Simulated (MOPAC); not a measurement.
# MNDOD run of C5H12O (2-methyl-2-butanol)

Aim: the vertical ionisation energy of C5H12O (2-methyl-2-butanol) at MNDOD, from 2 runs. 

The calculation is run with MOPAC 23.2.5.

3 further runs of the same task are left out: 1 that didn't finish, 2 set aside as unsound or not needed.

## 1. Starting point

C5H12O has 18 atoms, charge 0, and is taken as a singlet. SMILES: `CCC(C)(C)O`. The shape was relaxed beforehand at MNDOD. This is one conformer, not always the lowest.

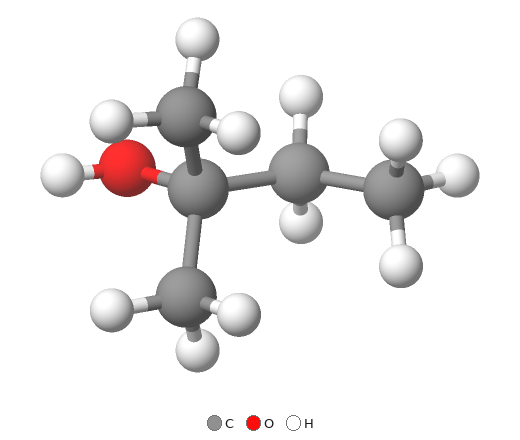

Viewed from a chosen angle; carbon grey, oxygen red, hydrogen white.

## 2. The harmonic vibrations at MNDOD

Contents of calc.mop:

```
MNDOD SINGLET FORCE THERMO THREADS=1 AUX(PRECISION=6)
C5H12O, MNDOD

C      1.139634 +1    -0.927779 +1    -1.418630 +1
C     -0.309387 +1    -0.636763 +1    -1.017240 +1
C     -0.569150 +1     0.203462 +1     0.291742 +1
C     -0.008640 +1    -0.518090 +1     1.562300 +1
C      0.037976 +1     1.641925 +1     0.184814 +1
O     -1.977312 +1     0.285986 +1     0.373395 +1
H      1.147619 +1    -1.521072 +1    -2.357519 +1
H      1.683431 +1    -1.520363 +1    -0.656276 +1
H      1.723194 +1    -0.005958 +1    -1.612812 +1
H     -0.797255 +1    -0.116343 +1    -1.874660 +1
H     -0.833543 +1    -1.616372 +1    -0.919012 +1
H     -0.386799 +1    -1.556779 +1     1.644211 +1
H     -0.298439 +1     0.011722 +1     2.493571 +1
H      1.097942 +1    -0.563006 +1     1.548945 +1
H     -0.251875 +1     2.272587 +1     1.050954 +1
H     -0.304513 +1     2.164315 +1    -0.730831 +1
H      1.145007 +1     1.614944 +1     0.162632 +1
H     -2.264812 +1     0.774610 +1     1.131540 +1
```

Launch:

```sh
$ mopac calc.mop
```

calc.out (excerpt; [...] marks lines left out):

```text
MOPAC v23.2.5
MNDOD CALCULATION RESULTS
[...]
           Empirical Formula: C5 H12 O  =    18 atoms
      MOLECULAR POINT GROUP   :   Cs
[...]
 DIPOLE           X         Y         Z       TOTAL
 POINT-CHG.    -0.727     0.516     0.001     0.892
 HYBRID         0.064     0.776     0.000     0.778
 SUM           -0.663     1.292     0.001     1.452
          GRADIENT NORM =   0.09256
[...]
          ZERO POINT ENERGY     108.345 KCAL/MOL
[...]
 FREQUENCY            70.27         C  1 -- C  2         +17.6% (877.9%)      0.0%
[...]
 FREQUENCY           153.72         C  1 -- H  7         +18.5% (323.8%)      0.0%
[...]
 FREQUENCY          3340.65         C  1 -- H  8         +34.3% ( 56.7%)     96.4%
[...]
 FREQUENCY          3345.88         C  5 -- H 17         +19.6% ( 42.8%)     97.1%
[...]
 FREQUENCY          3346.75         C  4 -- H 14         +19.9% ( 43.2%)     97.3%
[...]
 FREQUENCY          4003.20         O  6 -- H 18         +99.6% (100.0%)     99.9%
[...]
   TEMP. (K)   PARTITION FUNCTION   H.O.F.    ENTHALPY  HEAT CAPACITY ENTROPY
                                   KCAL/MOL   CAL/MOLE    CAL/K/MOL  CAL/K/MOL
 298.00  VIB.     0.6224D+02                  3244.4310    22.4570    19.0968
         ROT.     0.1706D+06                   888.3052     2.9809    26.9214
         INT.     0.1062D+08                  4132.7363    25.4379    46.0182
         TRA.     0.8002D+27                  1480.5087     4.9681    39.3398
         TOT.                      -65.773    5613.2450    30.4061    85.3580
 200.00  VIB.     0.1053D+02                  1409.7687    15.1332    11.7278
         ROT.     0.9379D+05                   596.1780     2.9809    25.7327
[...]
           FORCE CONSTANT IN CARTESIAN COORDINATES (Millidynes/A)
    ATOM   CHEMICAL       X               Y               Z
   NUMBER   SYMBOL  FORCE CONSTANT  FORCE CONSTANT  FORCE CONSTANT
      1       C        9.024230        9.035411        9.095084
      2       C        9.360293        8.205023        9.144214
      3       C       10.608101        9.004779        8.410895
      4       C        9.292441        8.910466        8.605260
      5       C        9.293752        8.917647        8.596769
      6       O       11.187369        8.538231        0.919266
      7       H        1.393885        5.421065        0.703776
      8       H        1.572567        1.788288        4.163510
      9       H        1.553008        1.751821        4.219535
     10       H        1.362113        2.201497        3.978633
[...]
 * JOB ENDED NORMALLY *
[...]
```

It took 0.34 s on 1 thread of Arm Neoverse N1, shared host.

## 3. The doublet cation: the energy at MNDOD

Contents of calc.mop:

```
MNDOD CHARGE=1 DISP 1SCF DOUBLET UHF AUX(PRECISION=9) THREADS=1
C5H12O energy

C 1.139634 1 -0.927779 1 -1.418630 1
C -0.309387 1 -0.636763 1 -1.017240 1
C -0.569150 1 0.203462 1 0.291742 1
C -0.008640 1 -0.518090 1 1.562300 1
C 0.037976 1 1.641925 1 0.184814 1
O -1.977312 1 0.285986 1 0.373395 1
H 1.147619 1 -1.521072 1 -2.357519 1
H 1.683431 1 -1.520363 1 -0.656276 1
H 1.723194 1 -0.005958 1 -1.612812 1
H -0.797255 1 -0.116343 1 -1.874660 1
H -0.833543 1 -1.616372 1 -0.919012 1
H -0.386799 1 -1.556779 1 1.644211 1
H -0.298439 1 0.011722 1 2.493571 1
H 1.097942 1 -0.563006 1 1.548945 1
H -0.251875 1 2.272587 1 1.050954 1
H -0.304513 1 2.164315 1 -0.730831 1
H 1.145007 1 1.614944 1 0.162632 1
H -2.264812 1 0.774610 1 1.131540 1
```

Launch:

```sh
$ mopac calc.mop
```

calc.out (excerpt; [...] marks lines left out):

```text
MOPAC v23.2.5
MNDOD CALCULATION RESULTS
[...]
           Empirical Formula: C5 H12 O  =    18 atoms
      MOLECULAR POINT GROUP   :   Cs
[...]
     SCF FIELD WAS ACHIEVED
[...]
                              SUM =        174.44400 KCAL/MOL = FINAL HEAT OF FORMATION
          TOTAL ENERGY            =      -1122.42854 EV
          ELECTRONIC ENERGY       =      -4765.38787 EV
          CORE-CORE REPULSION     =       3642.95933 EV
          COSMO AREA              =        141.15 SQUARE ANGSTROMS
          COSMO VOLUME            =        138.16 CUBIC ANGSTROMS
          IONIZATION POTENTIAL    =         16.898392 EV
          ALPHA SOMO LUMO (EV)    =        -16.898 -3.994
          BETA  SOMO LUMO (EV)    =        -16.913 -9.609
          NO. OF ALPHA ELECTRONS  =         19
          NO. OF BETA  ELECTRONS  =         18
          MOLECULAR WEIGHT        =         88.1492         POINT GROUP:  Cs
[...]
              NET ATOMIC CHARGES AND DIPOLE CONTRIBUTIONS
  ATOM NO.   TYPE          CHARGE      No. of ELECS.   s-Pop       p-Pop
    1          C           0.015643        3.9844     1.22105     2.76331
    2          C          -0.023427        4.0234     1.23029     2.79314
    3          C          -0.038002        4.0380     1.27858     2.75943
    4          C           0.038285        3.9617     1.23514     2.72657
    5          C           0.038642        3.9614     1.23517     2.72619
    6          O           0.180176        5.8198     1.82323     3.99659
    7          H           0.044621        0.9554     0.95538
    8          H           0.016173        0.9838     0.98383
    9          H           0.016074        0.9839     0.98393
   10          H           0.049121        0.9509     0.95088
   11          H           0.049146        0.9509     0.95085
   12          H           0.060947        0.9391     0.93905
[...]
 DIPOLE           X         Y         Z       TOTAL
 POINT-CHG.    -2.235     1.428     2.156     3.418
 HYBRID        -0.310     0.400     0.618     0.799
 SUM           -2.545     1.827     2.775     4.185
[...]
                    (S**2)  =    0.755814
[...]
 * JOB ENDED NORMALLY *
[...]
```

Wall time 0.06 s (1 thread of Arm Neoverse N1, shared host).

## 4. Results

At MNDOD:

| quantity | value |
| --- | --- |
| run 2, MNDOD: heat of formation | -65.8 kcal/mol |
| run 2, MNDOD: lowest harmonic wavenumber | 70 cm⁻¹ |
| run 2, MNDOD: highest harmonic wavenumber | 4003 cm⁻¹ |
| run 2, MNDOD: zero-point energy | 453.3 kJ/mol |
| doublet cation: total energy | -41.24849 Eh |
| doublet cation: HOMO energy (over α and β) | -16.90 eV |
| doublet cation: LUMO energy (over α and β) | -9.61 eV |
| doublet cation: heat of formation | 174.4 kcal/mol |
| doublet cation: ⟨S²⟩ | 0.756 |
| vertical ionisation energy (to the doublet cation) | 10.417 eV |

What this shows: The vertical ionisation energy comes to 10.42 eV (1005 kJ/mol). All 48 modes (run 2, MNDOD) are real, so the shape is a minimum at this level.
